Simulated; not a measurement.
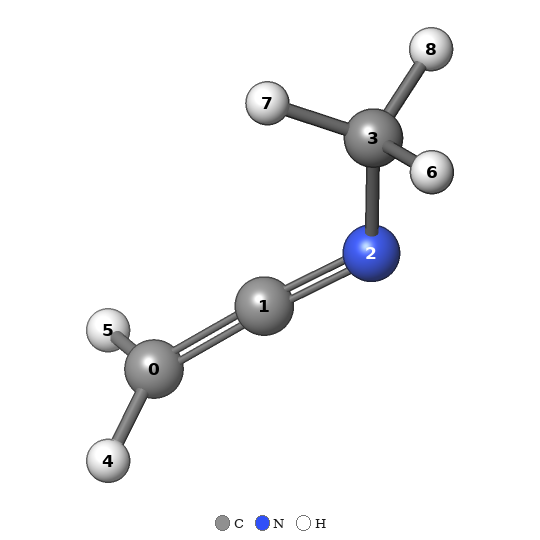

Starting geometry of the run. Atoms are numbered from 0, in the order of the input.

Input:

```yaml
crystal:
  periodic: [false, false, false]
  atoms:
    - {symbol: C, position_ang: [-0.050636, 1.682804, -1.036961]}
    - {symbol: C, position_ang: [0.303333, 0.717512, -0.228180]}
    - {symbol: N, position_ang: [0.697480, -0.132496, 0.538729]}
    - {symbol: C, position_ang: [0.003337, -1.375151, 0.800394]}
    - {symbol: H, position_ang: [0.275470, 1.678036, -2.068189]}
    - {symbol: H, position_ang: [-0.666640, 2.496757, -0.679545]}
    - {symbol: H, position_ang: [0.670663, -2.205493, 0.562636]}
    - {symbol: H, position_ang: [-0.922980, -1.476361, 0.227031]}
    - {symbol: H, position_ang: [-0.221524, -1.432009, 1.866984]}
basis:
  gaussian: {orbitals: def2-SVP}
hamiltonian: {xc: {name: revPBE}}
md: {timestep: 1 fs, n_steps: 30, ensemble: nvt_langevin, temperature: 700, initial_velocities: maxwell_boltzmann, friction: 0.01, seed: 986}
```

Command:

```sh
dft run in.yaml --threads 2 --pin off --events-out ev --progress --plain --max-ram 4352MiB
```

Result (its end):

```
mean field -4676.07927332 eV, -171.8427437343 hartree, gradient 2.7e-5 eV, S^2 0.000000; 1 other end points of the search recorded, 0 dependent functions left out
the calculation of the forces begins
reference -4676.07931269 eV, -171.8427451811 hartree; 15, 15 occupied and 66, 66 virtual orbitals, 936 factors
md step    30: t =    30.00 fs  T =   689.1 K  F+E_penalty+E_count = -4676.07927332 eV  E_kin = 0.801688 eV  (29 SCF iters)
Total energy: -4676.07931269 eV, -171.8427451811 hartree
Atom 0 at     0.023198     1.858341    -0.928820 Å, force     0.111022    -0.077036     0.843849 eV/Å
Atom 1 at     0.342387     0.715908    -0.334038 Å, force    -0.253563    -0.422840     0.758809 eV/Å
Atom 2 at     0.636122    -0.196370     0.431705 Å, force     0.243635     0.030608     0.441000 eV/Å
Atom 3 at    -0.071402    -1.382196     0.879028 Å, force     1.089877    -0.298586    -0.745524 eV/Å
Atom 4 at     0.375255     2.125923    -1.895865 Å, force     0.196912     0.261830    -1.331425 eV/Å
Atom 5 at    -0.243510     2.648517    -0.220961 Å, force    -0.291391     0.348860     0.007500 eV/Å
Atom 6 at     0.651135    -2.226879     0.710028 Å, force    -0.690663    -0.036036    -0.387696 eV/Å
Atom 7 at    -1.046898    -1.478447     0.384428 Å, force    -0.314242    -0.484189    -0.200668 eV/Å
Atom 8 at    -0.202573    -1.460301     1.962604 Å, force    -0.091586     0.677390     0.614156 eV/Å
Dipole moment:    -0.124583    -0.228568     0.108904 e Å
```

The calculation finished and met its thresholds.

Time and hardware: the run behind this (9 atoms in its input) needed 28 s of wall time on 2 threads of Arm Neoverse V2. The host was shared, and the program was a development build.
